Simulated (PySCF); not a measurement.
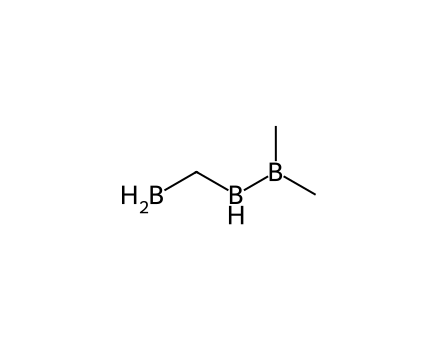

Figure made from data computed with PySCF.

Skeletal drawing of a molecule.

### Transcribe the drawing into SMILES.

BCBB(C)C

### Give the formula, hydrogens included.

C3H11B3.

### An optimisation with PBE0-D3(BJ)/def2-SVP gave a structure of which point group?

C1. Other conformers may differ.

The PBE0-D3(BJ)/def2-SVP geometry optimisation behind this (17 atoms in its input) took 2 min of wall time on one thread (processor not recorded).
